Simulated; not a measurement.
Energy and gradient calculation of C3H7I

- system: C3H7I
- method: CAM-B3LYP/x2c-TZVPall, RKS, sfX2C

The geometry comes from this level: PBE0-D4/def2-TZVP. Figures and captions count atoms from 1; the log counts them from 0 in places.

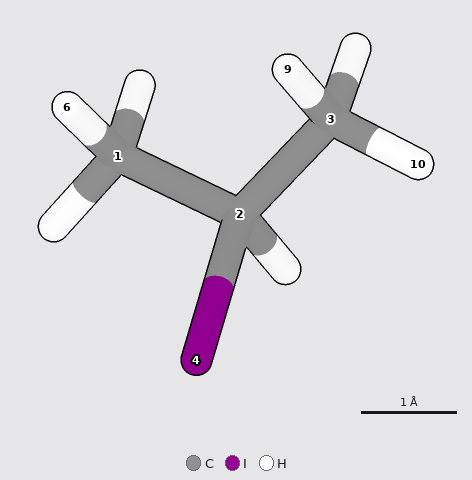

**Figure 1.** The input geometry (stick view, seen at a tilt; atoms are numbered from 1 in the order of the input).

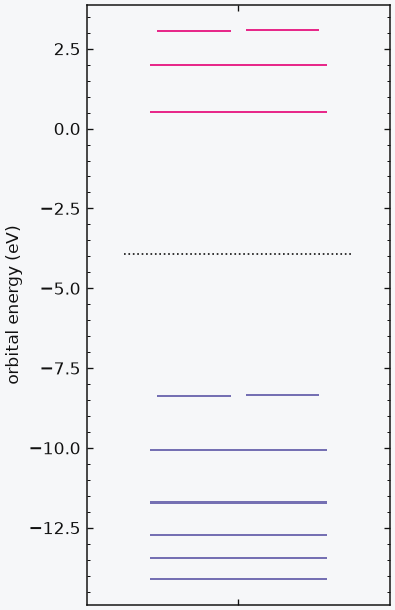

**Figure 2.** Orbital energies near the frontier; the dotted line parts filled from empty levels, and levels within 0.02 eV of each other stand side by side. Highest filled −8.36 eV, lowest empty 0.52 eV, 8.88 eV apart.

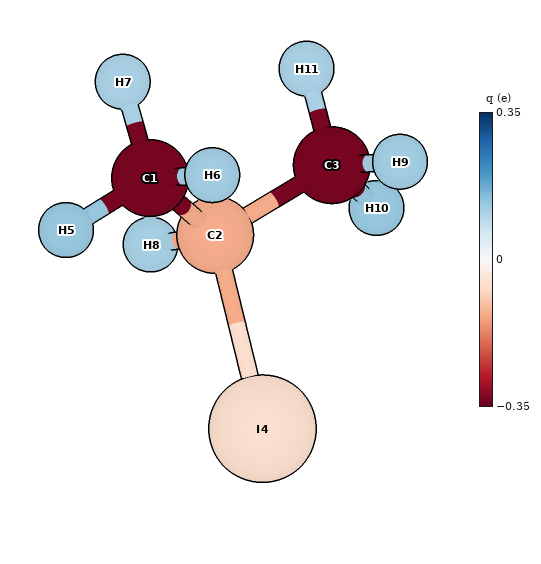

**Figure 3.** Mulliken charges, as the colour of each atom (ball-and-stick view, seen at a tilt; atoms are numbered from 1 in the order of the input). By element: C −0.33 to −0.13, I −0.06 and H +0.11 to +0.13 e.

The input that produced these results follows, with the program's output.

The input:
```yaml
basis:
  gaussian:
    orbitals: x2c-TZVPall.json
crystal:
  periodic: [false, false, false]
  atoms:
    - {symbol: C, position_ang: [0.022950, 0.884770, -0.949160]}
    - {symbol: C, position_ang: [-0.215340, -0.431700, -0.249690]}
    - {symbol: C, position_ang: [0.405800, -0.505470, 1.124320]}
    - {symbol: I, position_ang: [-2.350950, -0.794280, -0.098460]}
    - {symbol: H, position_ang: [-0.431200, 0.907630, -1.939900]}
    - {symbol: H, position_ang: [-0.378250, 1.717390, -0.367580]}
    - {symbol: H, position_ang: [1.101980, 1.039630, -1.062320]}
    - {symbol: H, position_ang: [0.115590, -1.264870, -0.869420]}
    - {symbol: H, position_ang: [0.017250, 0.281280, 1.774320]}
    - {symbol: H, position_ang: [0.222940, -1.467720, 1.602820]}
    - {symbol: H, position_ang: [1.489260, -0.366670, 1.035090]}
hamiltonian:
  xc: {name: CAM-B3LYP}
output: {forces: true, orbitals: {seedname: orbitals}}
```

Command:
```bash
dft run in.yaml --threads 1 --pin off --max-ram 3480MiB --events-out events.jsonl --progress --plain --runs-dir runs
```

Log:
```
Functional definition: CAM-B3LYP
  name "CAM-B3LYP"
  parameter alpha = 0.19
  parameter beta = 0.46
  parameter omega = 0.33/bohr
  parameter ac = 0.81
  exchange = (1 - alpha - beta)*b88_x + beta*b88_x_sr(omega) + alpha*exact_x + beta*exact_x_lr(omega)
  correlation = (1 - ac)*vwn5_c + ac*lyp_c
1413 factors; their error is unknown
345 factors; integrals over basis functions are off by at most 1.1e-5 eV
mean field evaluation 1: about -196860.4403 eV, gradient 5.4e1 eV
mean field evaluation 2: about -196859.7159 eV, gradient 5.5e1 eV
mean field evaluation 4: about -196866.8675 eV, gradient 2.5e0 eV
mean field evaluation 8: about -196866.8760 eV, gradient 1.3e-1 eV
mean field evaluation 16: about -196867.0338 eV, gradient 6.0e-4 eV
mean field -196867.03384847 eV, -7234.7300526628 hartree, gradient 1.0e-5 eV, S^2 0.000000; 0 other end points of the search recorded, 0 dependent functions left out
the calculation of the forces begins
reference -196867.03397441 eV, -7234.7300572912 hartree; 39, 39 occupied and 156, 156 virtual orbitals, 1413 factors
Total energy: -196867.03397441 eV, -7234.7300572912 hartree
Relativity: scalar
Atom 0 at     0.022950     0.884770    -0.949160 Å, force     0.092951     0.094470    -0.053264 eV/Å
Atom 1 at    -0.215340    -0.431700    -0.249690 Å, force    -0.069718    -0.126070    -0.071387 eV/Å
Atom 2 at     0.405800    -0.505470     1.124320 Å, force     0.118100     0.004768     0.080348 eV/Å
Atom 3 at    -2.350950    -0.794280    -0.098460 Å, force    -0.095968    -0.024246     0.001439 eV/Å
Atom 4 at    -0.431200     0.907630    -1.939900 Å, force     0.029198     0.000425     0.064904 eV/Å
Atom 5 at    -0.378250     1.717390    -0.367580 Å, force     0.022215    -0.050738    -0.040052 eV/Å
Atom 6 at     1.101980     1.039630    -1.062320 Å, force    -0.073491     0.003666    -0.002171 eV/Å
Atom 7 at     0.115590    -1.264870    -0.869420 Å, force     0.011646     0.099448     0.064523 eV/Å
Atom 8 at     0.017250     0.281280     1.774320 Å, force     0.022631    -0.052468    -0.037384 eV/Å
Atom 9 at     0.222940    -1.467720     1.602820 Å, force     0.011676     0.063538    -0.029341 eV/Å
Atom 10 at     1.489260    -0.366670     1.035090 Å, force    -0.069240    -0.012793     0.022384 eV/Å
Dipole moment:     0.420147     0.086538    -0.019555 e Å
```

Summary:

- outcome: converged
- total energy: −7234.730057 hartree
- basis functions: 195
- largest force: 0.161 eV/Å
- SCF solution under orbital rotations: stable
- HOMO: −8.36 eV
- LUMO: 0.52 eV
- dipole moment: 2.06 D
- hardware: 1 thread of Arm Neoverse V2, 24 GiB of memory available, shared host
- wall time: 16 s
- peak memory: 0.64 GiB
